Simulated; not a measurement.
# BrClFH5OW: reaction (ligand exchange), part 4 of 4

How high is the barrier for the reaction (ligand exchange)? Relax the two ends, then run a nudged elastic band between them. Meant to form: W1–Br9, H10–F2; to break: W1–F2, H10–Br9. The start is a guess near the saddle point, from which both ends are pulled out.

RKS LDA/def2-SVP. Earlier steps stand in the parts before.

### 7 The band

crystal.atoms is end A as relaxed above, and neb.final_atoms is end B, turned to lie on A. With 5 inner images the band has 7 in all. The start path is listed, through a guess of the saddle.

input.yaml

```yaml
crystal:
  periodic: [false, false, false]
  atoms:
    - { symbol: W, position_ang: [0.064582, 0.082468, 0.200387] }
    - { symbol: F, position_ang: [-1.001696, 0.92828, 1.455974] }
    - { symbol: O, position_ang: [1.800189, -0.517424, 0.524249] }
    - { symbol: H, position_ang: [2.046378, -1.37806, 0.080251] }
    - { symbol: H, position_ang: [0.68858, 1.608516, -0.188763] }
    - { symbol: H, position_ang: [-1.307583, -0.437934, -0.632187] }
    - { symbol: Cl, position_ang: [0.397089, -1.940856, -1.17694] }
    - { symbol: H, position_ang: [-0.232032, 0.68914, -1.341483] }
    - { symbol: Br, position_ang: [-0.946513, -2.181254, 1.674629] }
    - { symbol: H, position_ang: [-1.486595, -1.575076, 2.874282] }
basis:
  gaussian: { orbitals: def2-SVP }
hamiltonian:
  xc: lda
neb:
  order_check: false
  images: 5
  f_tol: 0.03
  max_iterations: 60
  final_atoms:
    - { symbol: W, position_ang: [0.01814561, -0.47376099, -0.11020908] }
    - { symbol: F, position_ang: [-0.02947902, -1.56517881, 2.04290372] }
    - { symbol: O, position_ang: [1.78439601, -0.22210005, 0.20539072] }
    - { symbol: H, position_ang: [2.41981736, 0.20554554, 0.8144169] }
    - { symbol: H, position_ang: [-0.34490604, 1.1200618, -0.54392099] }
    - { symbol: H, position_ang: [-0.1658012, 0.79292982, 1.0157756] }
    - { symbol: Cl, position_ang: [-0.37096246, -2.65335445, -0.84329355] }
    - { symbol: H, position_ang: [0.08173923, -0.07350247, -1.74577222] }
    - { symbol: Br, position_ang: [-2.38417254, -0.45529588, 0.60458172] }
    - { symbol: H, position_ang: [-0.98637795, -1.39754452, 2.03052618] }
  initial_path:
    images:
      - { positions_ang: [[0.064582, 0.082468, 0.200387], [-1.001696, 0.92828, 1.455974], [1.800189, -0.517424, 0.524249], [2.046378, -1.37806, 0.080251], [0.68858, 1.608516, -0.188763], [-1.307583, -0.437934, -0.632187], [0.397089, -1.940856, -1.17694], [-0.232032, 0.68914, -1.341483], [-0.946513, -2.181254, 1.674629], [-1.486595, -1.575076, 2.874282]] }
      - { positions_ang: [[0.05653931, 0.05616001, 0.13592729], [-0.74247243, 0.61248471, 1.700961], [1.85558498, -0.34280503, 0.42959003], [2.13291356, -1.23361026, 0.13739734], [0.47098072, 1.64682765, -0.11774881], [-1.42741048, -0.29162842, -0.48805924], [0.28037451, -2.08934622, -0.79029058], [-0.07227847, 0.46651071, -1.46113069], [-1.21411955, -2.1664321, 1.34299359], [-1.31771315, -1.38036107, 2.58075908]] }
      - { positions_ang: [[0.04849662, 0.02985202, 0.07146758], [-0.48324887, 0.29668943, 1.945948], [1.91098096, -0.16818605, 0.33493106], [2.21944912, -1.08916052, 0.19454367], [0.25338143, 1.68513931, -0.04673463], [-1.54723796, -0.14532284, -0.34393147], [0.16366002, -2.23783643, -0.40364116], [0.08747507, 0.24388142, -1.58077838], [-1.48172609, -2.1516102, 1.01135818], [-1.1488313, -1.18564614, 2.28723615]] }
      - { positions_ang: [[0.04045393, 0.00354403, 0.00700787], [-0.2240253, -0.01910586, 2.190935], [1.96637694, 0.00643292, 0.24027209], [2.30598468, -0.94471077, 0.25169001], [0.03578215, 1.72345096, 0.02427956], [-1.66706544, 0.00098275, -0.19980371], [0.04694553, -2.38632665, -0.01699175], [0.2472286, 0.02125212, -1.70042607], [-1.74933264, -2.1367883, 0.67972278], [-0.97994945, -0.99093121, 1.99371323]] }
      - { positions_ang: [[0.03301782, -0.15555764, -0.03206445], [-0.15917654, -0.53446351, 2.14159124], [1.90571663, -0.06974474, 0.22864497], [2.34392891, -0.561292, 0.43926564], [-0.09111391, 1.52232124, -0.16512063], [-1.16664403, 0.26496511, 0.20538939], [-0.09235713, -2.47533592, -0.29242568], [0.19206548, -0.01033274, -1.71554146], [-1.96094594, -1.57629082, 0.65467576], [-0.98209228, -1.12646898, 2.00598422]] }
      - { positions_ang: [[0.02558172, -0.31465932, -0.07113676], [-0.09432778, -1.04982116, 2.09224748], [1.84505632, -0.14592239, 0.21701785], [2.38187313, -0.17787323, 0.62684127], [-0.21800998, 1.32119152, -0.35452081], [-0.66622262, 0.52894746, 0.6105825], [-0.2316598, -2.56434518, -0.56785962], [0.13690235, -0.0419176, -1.73065684], [-2.17255924, -1.01579335, 0.62962874], [-0.98423512, -1.26200675, 2.0182552]] }
      - { positions_ang: [[0.01814561, -0.47376099, -0.11020908], [-0.02947902, -1.56517881, 2.04290372], [1.78439601, -0.22210005, 0.20539072], [2.41981736, 0.20554554, 0.8144169], [-0.34490604, 1.1200618, -0.54392099], [-0.1658012, 0.79292982, 1.0157756], [-0.37096246, -2.65335445, -0.84329355], [0.08173923, -0.07350247, -1.74577222], [-2.38417254, -0.45529588, 0.60458172], [-0.98637795, -1.39754452, 2.03052618]] }
```

Launch:

```sh
$ dft run input.yaml --threads 4 --pin off --max-ram 5120MiB --backend cpu --events-out ev --progress --plain --runs-dir out
```

Standard output:

```text
Warning: RAYON_NUM_THREADS=4 ignored (pool sized by the plan → 4); use --threads N
Engine: dft, aarch64-unknown-linux-gnu
Functional definition: SPW92
  exchange = slater_x
  correlation = pw_c
1428 factors; their error is unknown
mean field evaluation 1: about -89046.3774 eV, gradient 6.1e1 eV
mean field evaluation 2: about -88935.5160 eV, gradient 2.1e2 eV
mean field evaluation 4: about -89052.2478 eV, gradient 2.4e1 eV
mean field evaluation 8: about -89053.2928 eV, gradient 6.2e-1 eV
mean field evaluation 16: about -89053.1867 eV, gradient 2.1e-3 eV
mean field -89053.18673119 eV, -3272.6442499531 hartree, gradient 3.8e-5 eV, S^2 0.000000; 0 other end points of the search recorded, 0 dependent functions left out
[... 4 lines left out ...]
mean field -89053.54222782 eV, -3272.6573142136 hartree, gradient 6.2e-5 eV, S^2 0.000000; 0 other end points of the search recorded, 0 dependent functions left out
[... 2 lines left out ...]
NEB end point (image 0): max|allowed force component| = 1.501e-2 eV/Å (the criterion of neb.relax_end_points is 1.000e-2)
NEB end point (image 6): max|allowed force component| = 1.309e-2 eV/Å (the criterion of neb.relax_end_points is 1.000e-2)
[... 2 lines left out ...]
mean field -89051.82740950 eV, -3272.5942958027 hartree, gradient 4.2e-5 eV, S^2 0.000000; 0 other end points of the search recorded, 0 dependent functions left out
[... 4 lines left out ...]
mean field -89047.18261199 eV, -3272.4236026423 hartree, gradient 3.7e-5 eV, S^2 0.000000; 2 other end points of the search recorded, 0 dependent functions left out
[... 4 lines left out ...]
mean field -89043.95696184 eV, -3272.3050621857 hartree, gradient 3.5e-5 eV, S^2 0.000000; 5 other end points of the search recorded, 0 dependent functions left out
[... 5 lines left out ...]
mean field -89041.63529317 eV, -3272.2197424359 hartree, gradient 2.3e-5 eV, S^2 0.000000; 5 other end points of the search recorded, 0 dependent functions left out
[... 4 lines left out ...]
mean field -89044.80516153 eV, -3272.3362329497 hartree, gradient 5.2e-5 eV, S^2 0.000000; 0 other end points of the search recorded, 0 dependent functions left out
[... from here on, the SCF cycles and remarks between the steps are left out, and one step in 2 is shown ...]
NEB iter   1: max|band force component| = 3.802e1 eV/Å  barrier→ = 11.5514 eV  barrier← = 11.9069 eV  Δτ_max = 0.1997 Å  (610 SCF iters)
NEB iter   2: max|band force component| = 5.550e0 eV/Å  barrier→ = 6.5866 eV  barrier← = 6.9421 eV  Δτ_max = 0.2000 Å  (302 SCF iters)
NEB iter   4: max|band force component| = 2.593e0 eV/Å  barrier→ = 4.0197 eV  barrier← = 4.3752 eV  Δτ_max = 0.2000 Å  (258 SCF iters)
NEB iter   6: max|band force component| = 2.020e0 eV/Å  barrier→ = 2.8296 eV  barrier← = 3.1851 eV  Δτ_max = 0.2000 Å  (179 SCF iters)
NEB iter   8: max|band force component| = 1.033e0 eV/Å  barrier→ = 2.0985 eV  barrier← = 2.4540 eV  Δτ_max = 0.2000 Å  (186 SCF iters)
NEB iter  10: max|band force component| = 1.541e0 eV/Å  barrier→ = 1.9260 eV  barrier← = 2.2815 eV  Δτ_max = 0.0502 Å  (191 SCF iters)
NEB iter  12: max|band force component| = 7.172e-1 eV/Å  barrier→ = 1.5634 eV  barrier← = 1.9189 eV  Δτ_max = 0.1006 Å  (194 SCF iters)
NEB iter  14: max|band force component| = 5.527e-1 eV/Å  barrier→ = 1.2918 eV  barrier← = 1.6473 eV  Δτ_max = 0.0501 Å  (176 SCF iters)
NEB iter  16: max|band force component| = 4.297e-1 eV/Å  barrier→ = 1.1713 eV  barrier← = 1.5268 eV  CI = image 3  Δτ_max = 0.0503 Å  (176 SCF iters)
NEB iter  18: max|band force component| = 7.808e-1 eV/Å  barrier→ = 1.0556 eV  barrier← = 1.4110 eV  CI = image 3  Δτ_max = 0.1012 Å  (165 SCF iters)
NEB iter  20: max|band force component| = 4.236e-1 eV/Å  barrier→ = 0.7758 eV  barrier← = 1.1313 eV  CI = image 3  Δτ_max = 0.1005 Å  (179 SCF iters)
NEB iter  22: max|band force component| = 4.996e-1 eV/Å  barrier→ = 0.6880 eV  barrier← = 1.0435 eV  CI = image 3  Δτ_max = 0.1009 Å  (165 SCF iters)
NEB iter  24: max|band force component| = 3.127e-1 eV/Å  barrier→ = 0.6591 eV  barrier← = 1.0146 eV  CI = image 3  Δτ_max = 0.0502 Å  (167 SCF iters)
NEB iter  26: max|band force component| = 2.299e-1 eV/Å  barrier→ = 0.6536 eV  barrier← = 1.0091 eV  CI = image 3  Δτ_max = 0.0498 Å  (162 SCF iters)
NEB iter  28: max|band force component| = 1.285e-1 eV/Å  barrier→ = 0.6438 eV  barrier← = 0.9993 eV  CI = image 3  Δτ_max = 0.0249 Å  (167 SCF iters)
NEB iter  30: max|band force component| = 1.807e-1 eV/Å  barrier→ = 0.6267 eV  barrier← = 0.9822 eV  CI = image 3  Δτ_max = 0.0502 Å  (166 SCF iters)
NEB iter  32: max|band force component| = 2.248e-1 eV/Å  barrier→ = 0.5454 eV  barrier← = 0.9009 eV  CI = image 3  Δτ_max = 0.0500 Å  (169 SCF iters)
NEB iter  34: max|band force component| = 2.218e-1 eV/Å  barrier→ = 0.4848 eV  barrier← = 0.8403 eV  CI = image 3  Δτ_max = 0.0249 Å  (169 SCF iters)
NEB iter  36: max|band force component| = 2.674e-1 eV/Å  barrier→ = 0.4648 eV  barrier← = 0.8203 eV  CI = image 3  Δτ_max = 0.0124 Å  (155 SCF iters)
NEB iter  38: max|band force component| = 2.684e-1 eV/Å  barrier→ = 0.4445 eV  barrier← = 0.8000 eV  CI = image 3  Δτ_max = 0.0498 Å  (170 SCF iters)
NEB iter  40: max|band force component| = 2.505e-1 eV/Å  barrier→ = 0.4300 eV  barrier← = 0.7855 eV  CI = image 3  Δτ_max = 0.0494 Å  (166 SCF iters)
NEB iter  42: max|band force component| = 2.499e-1 eV/Å  barrier→ = 0.4081 eV  barrier← = 0.7636 eV  CI = image 3  Δτ_max = 0.0494 Å  (162 SCF iters)
NEB iter  44: max|band force component| = 2.165e-1 eV/Å  barrier→ = 0.3944 eV  barrier← = 0.7499 eV  CI = image 3  Δτ_max = 0.0983 Å  (165 SCF iters)
NEB iter  46: max|band force component| = 2.459e-1 eV/Å  barrier→ = 0.3823 eV  barrier← = 0.7378 eV  CI = image 3  Δτ_max = 0.0498 Å  (169 SCF iters)
NEB iter  48: max|band force component| = 2.628e-1 eV/Å  barrier→ = 0.3818 eV  barrier← = 0.7373 eV  CI = image 3  Δτ_max = 0.0249 Å  (165 SCF iters)
NEB iter  50: max|band force component| = 3.550e-1 eV/Å  barrier→ = 0.3776 eV  barrier← = 0.7331 eV  CI = image 3  Δτ_max = 0.0124 Å  (171 SCF iters)
NEB iter  52: max|band force component| = 2.046e-1 eV/Å  barrier→ = 0.3735 eV  barrier← = 0.7289 eV  CI = image 3  Δτ_max = 0.0498 Å  (168 SCF iters)
NEB iter  54: max|band force component| = 1.368e-1 eV/Å  barrier→ = 0.3655 eV  barrier← = 0.7210 eV  CI = image 3  Δτ_max = 0.0459 Å  (144 SCF iters)
NEB iter  56: max|band force component| = 2.959e-1 eV/Å  barrier→ = 0.3646 eV  barrier← = 0.7201 eV  CI = image 3  Δτ_max = 0.0115 Å  (166 SCF iters)
NEB iter  58: max|band force component| = 2.937e-1 eV/Å  barrier→ = 0.3694 eV  barrier← = 0.7249 eV  CI = image 3  Δτ_max = 0.0461 Å  (166 SCF iters)
NEB iter  60: max|band force component| = 2.995e-1 eV/Å  barrier→ = 0.3605 eV  barrier← = 0.7160 eV  CI = image 3  Δτ_max = 0.0462 Å  (163 SCF iters)
[...]
this run last wrote the band of iteration 60 to <dir>
Error: NEB band did not converge after 60 iterations: max|band force component| = 3.00e-1 eV/Å (threshold 3.0e-2); raise `neb.max_iterations` in a new run, which can start from the last band evaluated (`neb.initial_path`, with `crystal.atoms` and `neb.final_atoms` set to its first and last images), add images, or start from endpoints closer to local minima. Where this run's directory can be resumed (`checkpoint.write`), a resume goes on for up to `neb.max_iterations` more; to start a new run from the last band, take its images' positions from the `neb_iteration` event of iteration 60 (`data.images[].positions_ang`), in the event stream of the run that computed that iteration (not this run's, if it was resumed behind it). With `checkpoint.write`, `steps/00-neb/state/checkpoint.json` in the run directory holds the last saved band, under `neb.evaluated.images[].positions_ang` (a band under a hybrid functional on support functions is neither saved nor resumed: `neb.initial_path` says where its path is): check the last entry of `neb.iterations` there, which is earlier than 60 if that iteration was not saved or its write failed. If the band's step has no `state` directory and holds `state.next`, a write was cut short, and the file is under `state.next` instead (behind a loss of power it can be under `state.prev`)
this run wrote the band of iteration 60 to <dir> as well, whether or not its events were kept: a new run's `neb.initial_path` can list its `images[].positions_ang`
a run's events are kept only if it was started with --events-out <file>, and are in that file
```

Wall time 10 min (4 threads of Arm Neoverse N1, shared host); peak memory 0.33 GiB.

### 8 What the band shows

The run ended unconverged after 60 band iterations. The table shows its last band, which is no minimum-energy path. Images 0 and 6 are the ends. Energies count from image 0; the path length is the program's own measure over all atoms.

| image | path (Å) | energy (eV) | W1–Br9 (Å) | H10–F2 (Å) | W1–F2 (Å) | H10–Br9 (Å) | band force (eV/Å) |
| --- | --- | --- | --- | --- | --- | --- | --- |
| 0 | 0.000 | 0.0000 | 2.88 | 2.92 | 1.85 | 1.45 | - |
| 1 | 2.340 | -0.0683 | 2.52 | 1.03 | 2.18 | 1.93 | 0.003 |
| 2 | 4.681 | -0.2995 | 2.58 | 1.02 | 2.23 | 1.94 | 0.006 |
| 3* | 7.021 | 0.3605 | 3.91 | 1.82 | 1.88 | 1.44 | 0.300 |
| 4 | 11.246 | 0.1321 | 2.42 | 0.94 | 2.75 | 3.05 | 0.186 |
| 5 | 15.494 | -0.7073 | 2.66 | 1.03 | 3.65 | 1.90 | 0.037 |
| 6 | 19.741 | -0.3555 | 2.51 | 0.97 | 2.41 | 2.21 | - |

The star marks the climbing image.

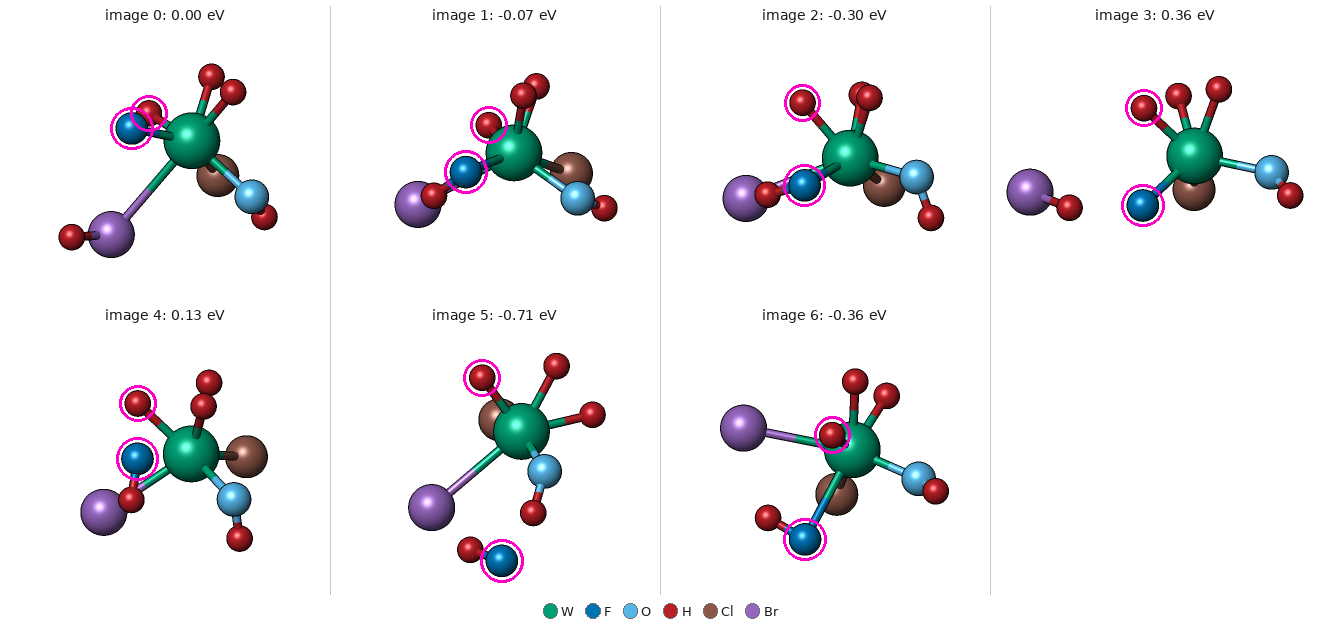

The images of the last band, seen from a free direction. Ringed: F2, H6. Sticks join atoms closer than a bonding distance in each image.

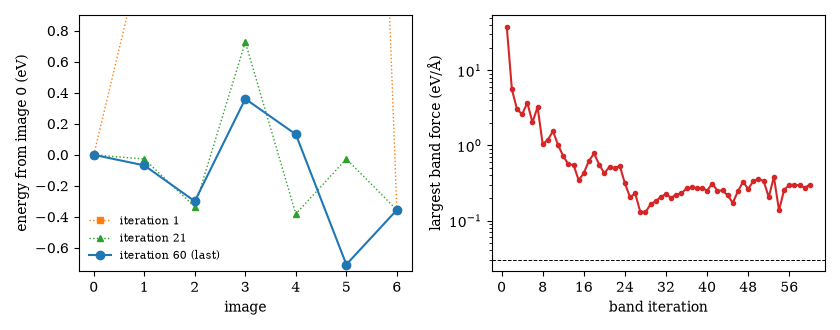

Left: energy of each image for early iterations and the last one (lines only join the points; early values far above the last band run off the scale). Right: the largest band force by iteration, with the threshold dashed.

How the highest energy settled:

```csv
iteration,highest image above image 0 (eV),largest band force (eV/Å)
1,11.5514,38.023
6,2.8296,2.020
11,1.7806,1.009
16,1.1713,0.430
21,0.7270,0.521
26,0.6536,0.230
31,0.6031,0.207
36,0.4648,0.267
41,0.4186,0.311
46,0.3823,0.246
51,0.3762,0.337
56,0.3646,0.296
60,0.3605,0.300
```

Positions of all images (Å):

```xyz
10
image=0 dE=0.0000
W     0.065    0.082    0.200
F    -1.002    0.928    1.456
O     1.800   -0.517    0.524
H     2.046   -1.378    0.080
H     0.689    1.609   -0.189
H    -1.308   -0.438   -0.632
Cl    0.397   -1.941   -1.177
H    -0.232    0.689   -1.341
Br   -0.947   -2.181    1.675
H    -1.487   -1.575    2.874
10
image=1 dE=-0.0683
W    -0.056   -0.332    0.234
F    -0.478    0.452    2.226
O     1.737   -0.530    0.609
H     2.198   -1.134   -0.055
H    -0.109    1.367    0.158
H    -1.115   -0.940   -0.920
Cl    0.855   -1.859   -1.450
H    -0.274    0.453   -1.235
Br   -1.697   -1.832    1.419
H    -1.039   -0.367    2.485
10
image=2 dE=-0.2995
W     0.048   -0.609    0.026
F    -0.248    0.076    2.128
O     1.795    0.019    0.427
H     2.410   -0.677    0.759
H     0.121    1.019   -0.338
H    -1.318    0.375   -0.030
Cl    0.533   -2.336   -1.372
H    -0.422   -0.092   -1.488
Br   -1.853   -1.946    1.143
H    -1.042   -0.552    2.215
10
image=3 dE=0.3605
W     0.387   -0.337    0.066
F    -0.049   -0.656    1.871
O     2.221    0.030   -0.012
H     2.947    0.187    0.618
H     0.426    1.155   -0.694
H    -0.913    0.719    0.352
Cl    0.195   -2.333   -0.991
H    -0.646   -0.033   -1.227
Br   -2.858   -2.024    1.445
H    -1.689   -1.430    2.043
10
image=4 dE=0.1321
W    -0.028   -0.730   -0.239
F    -0.555    0.688    2.052
O     1.500   -0.487    0.857
H     1.850   -1.399    1.018
H     0.094    0.932   -0.098
H    -1.476    0.141   -0.191
Cl    0.713   -1.894   -2.052
H    -0.327    0.277   -1.555
Br   -1.423   -2.272    1.002
H    -0.326    0.023    2.676
10
image=5 dE=-0.7073
W    -0.200   -0.326   -0.501
F     0.946   -1.057    2.889
O     0.918    0.067    0.826
H     1.135   -0.332    1.808
H     0.032    1.052   -1.473
H    -1.290    0.940   -0.316
Cl   -1.212   -1.679   -1.990
H     1.016   -0.124   -1.674
Br   -1.385   -1.819    1.359
H     0.061   -1.445    2.542
10
image=6 dE=-0.3555
W     0.018   -0.474   -0.110
F    -0.029   -1.565    2.043
O     1.784   -0.222    0.205
H     2.420    0.206    0.814
H    -0.345    1.120   -0.544
H    -0.166    0.793    1.016
Cl   -0.371   -2.653   -0.843
H     0.082   -0.074   -1.746
Br   -2.384   -0.455    0.605
H    -0.986   -1.398    2.031
```

### 9 Summary of results

What follows sums up all 4 parts.

| quantity | value |
| --- | --- |
| end A | 12 moves, 0.340 eV lower |
| end B | 10 moves, 0.337 eV lower |
| band | not converged after 60 iterations |
| highest image of the last band | 0.36 eV above image 0 (no barrier of the system) |

What this shows: Without a converged band there is no barrier to report. Its largest force still stood at 0.30 eV/Å, against a threshold of 0.03. By distance, end A alone has Br9–H10 and end B alone has F2–H10.
